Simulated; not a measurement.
Input file:

```
crystal:
  periodic: [false, false, false]
  atoms:
    - {symbol: C, position_ang: [0.000000, 0.000000, -0.505317]}
    - {symbol: C, position_ang: [0.000000, 0.000000, 0.774154]}
    - {symbol: O, position_ang: [0.000000, 0.000000, 1.977598]}
    - {symbol: Si, position_ang: [0.000000, 0.000000, -2.246435]}
basis:
  gaussian: {orbitals: def2-TZVPD}
total_charge: -1
magnetization: {spin_polarized: true, initial_magnetization: 1}
hamiltonian: {xc: {name: PBE0}}
output: {forces: true, orbitals: {seedname: orbitals}}
```

Run with:

```sh
dft run input.yaml --threads 1 --pin off --max-ram 2610MiB --events-out events.jsonl --progress --plain --runs-dir runs
```

Geometry: PBE0-D3(BJ)/def2-SVPD; the highest occupied orbital lies above zero, a sign that basis and functional describe the outermost electron poorly.

The calculation used an electronic-structure code, isolated molecule in a Gaussian basis; Kohn-Sham density functional theory, functional PBE0.

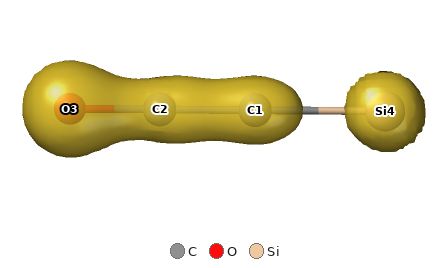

C$_{2}$OSi (SMILES O=[C]C#[Si-]) (charge −1, doublet). Isosurface of the total electron density at 1.5 e/Å³ (yellow), seen from one side.

Q: Which contacts does the surface bridge?

A: At this value the surface falls into two separate pieces. It bridges the sampled C–O (1.20 Å) and C–C (1.28 Å) contacts, where the density stays above the isovalue. It is pinched off along the sampled C–Si (1.74 Å) contacts. On the grid the lowest density along these lines, outside the cores, is 2.9 e/Å³ (C–O, 1.20 Å), 2.4 e/Å³ (C–C, 1.28 Å) and 0.89 e/Å³ (C–Si, 1.74 Å).

Timing: the run behind this (4 atoms in its input) needed 19 s (wall time) on one thread of Arm Neoverse V1. The host was shared with other jobs. The program was a development build.
